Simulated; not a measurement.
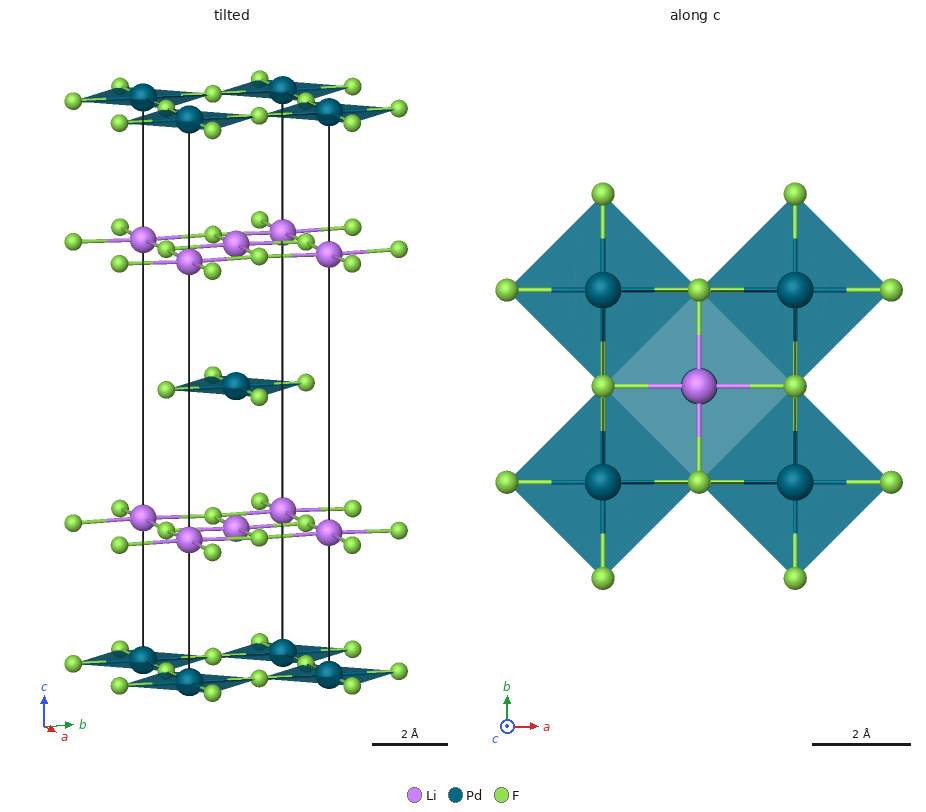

The image is a polyhedral drawing of a crystal, viewed slightly off an axis and along the c axis. Thin lines show the conventional unit cell, with boundary atoms drawn in all their periodic places. A few atoms beyond the faces are included. Cell: a = 3.94 Å, b = 3.94 Å, c = 15.25 Å, α = 90.00°, β = 90.00°, γ = 90.00°.

The model was built from a structure type filled with these elements by a generator (whether the compound takes this form wasn't checked). Earlier steps of the study may have refined or changed the cell and positions. It went into a calculation with the program.

Explain the picture.

Chemical formula Li2PdF4. It belongs to space group I4/mmm (No. 139) and has a body-centred tetragonal lattice. In the cell are 4 Li, 2 Pd, 8 F, which makes 2 formula units. The polyhedra are PdF4 squares; they share corners. Li is linked to four F in a square planar arrangement at about 2.0 Å. Pd is coordinated by four F in a square planar arrangement at about 2.0 Å. F takes two kinds of site: 4c with two Pd in a linear arrangement at about 2.0 Å; 4d with four Li in a square planar arrangement at about 2.0 Å. The bonds build LiF and PdF2 layers parallel to (001).

Level of theory and settings: DFT PBE, scalar-relativistic, plane waves, PAW, E_cut = 420 eV, k-points about 0.16 Å⁻¹ apart, Gaussian smearing of 0.1 eV, no spin polarisation.

Predict the gap.

A metal: bands cross the Fermi level.

Give the Bader charge of each element.

Li +0.91 e; Pd +1.16 e; F -0.91 to -0.58 e.

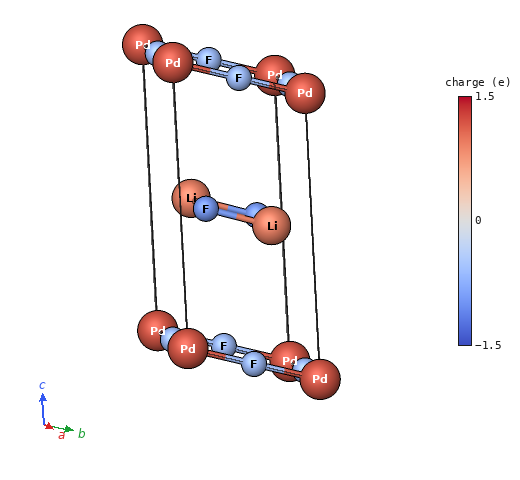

The atoms coloured by those charges. The run's cell of 7 atoms is drawn in a reduced setting, so axes and origin can differ from the first picture.

Can this geometry be taken as optimised?

Yes. All forces vanish to within 0.01 eV/Å. The pressure is 0.0 GPa, close to zero.

Run time: the PBE single point behind this (7 atoms in its input) took 4.4 min of wall time on one thread of Arm Neoverse V1, with a peak memory of 1.4 GiB. Launch command: `dft run input.yaml --threads 1 --pin off --max-ram 2560MiB --backend cpu --events-out ev --progress --plain --runs-dir out`. The host was shared with other jobs. The program was a development build.
